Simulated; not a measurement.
AlBH4 (SMILES [BH2][AlH2])

Input file:

```
crystal:
  periodic: [false, false, false]
  atoms:
    - {symbol: B, position_ang: [-0.020302, -1.123373, 0.033417]}
    - {symbol: Al, position_ang: [0.031490, 0.989427, -0.044656]}
    - {symbol: H, position_ang: [-0.974295, -1.765091, -0.312050]}
    - {symbol: H, position_ang: [0.901828, -1.783729, 0.426988]}
    - {symbol: H, position_ang: [0.549343, 1.750140, -1.345877]}
    - {symbol: H, position_ang: [-0.446065, 1.868524, 1.195978]}
basis:
  gaussian: {orbitals: def2-TZVPP}
hamiltonian: {xc: pbe0, dispersion: d4}
output: {orbitals: {seedname: orbitals}}
```

Launched as:

```sh
dft run in.yaml --threads 2 --pin off --events-out ev --progress --plain --max-ram 4352MiB
```

Geometry: PBE0-D4/def2-TZVP.

Computed with an electronic-structure code, RKS PBE0-D4/def2-TZVPP.

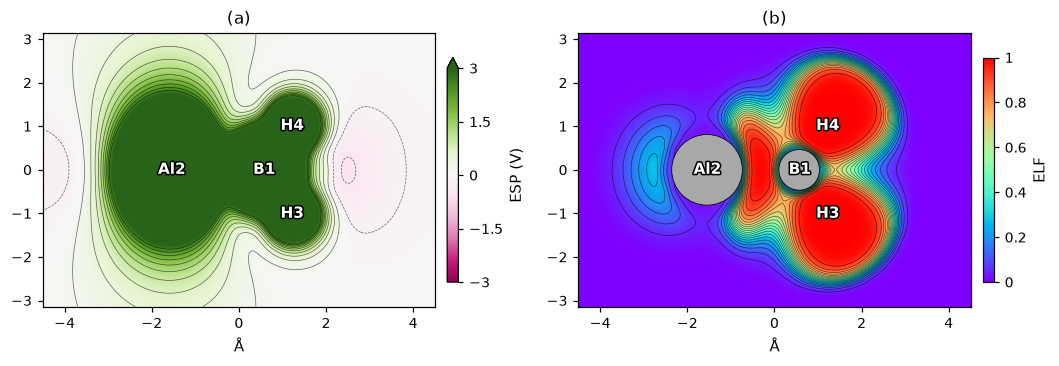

Figure 1. (a) molecular electrostatic potential; (b) electron localisation function on the plane of atoms Al2, B1 and H3. Grey discs cover the atomic cores in the ELF map.

Q: Interpret the plot.

A:
- Atoms in the plane: B, Al and H.
- Al–B (2.11 Å): the ELF peaks at about 1 between the atoms; localised, covalent bonding.
- B–H (1.20 Å): the ELF climbs to about 1 towards the hydrogen, as it does in any bond to H: an ordinary covalent bond to hydrogen.
- In this plane, outside the dense part of the molecule, the potential is most negative (−0.5 V) near H3 and H4.

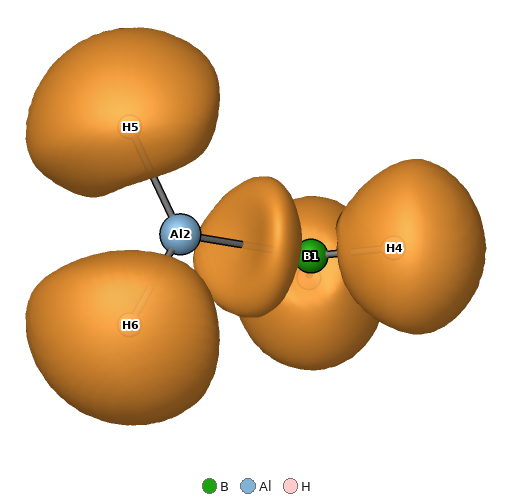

Figure 2. Isosurface of the ELF at 0.85 (orange), seen at a tilt. Core shells and regions of very low density are left out.

Q: Where are the electrons localised?

A: The ELF exceeds this value in one region between bonded Al–B atoms (shared pairs) and four regions around hydrogen nuclei.

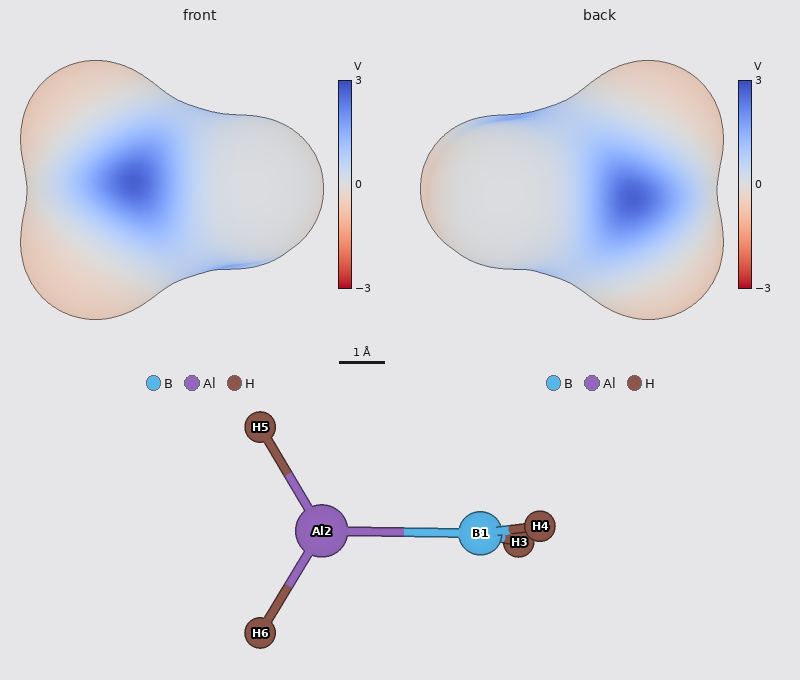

Figure 3. The electrostatic potential painted on the density surface at 0.001 e/bohr³, seen from the front and from behind; the colour scale runs from red (negative) to blue (positive). The bare structure is drawn below in the same view.

Q: Which sites attract a positive test charge, and which a negative one?

A: A positive charge is drawn to the negative regions and a negative charge to the positive ones. The most negative region (about −0.5 V, or −12 kcal/mol for a unit charge) lies over H5 and H6, the most positive (about +2.6 V, or +60 kcal/mol for a unit charge) over Al2.

Cost: the PBE0-D4/def2-TZVPP single point behind this (6 atoms in its input) took 0.65 s on 2 threads of Intel Xeon Platinum 8488C. The host was shared with other jobs. The program was a development build.
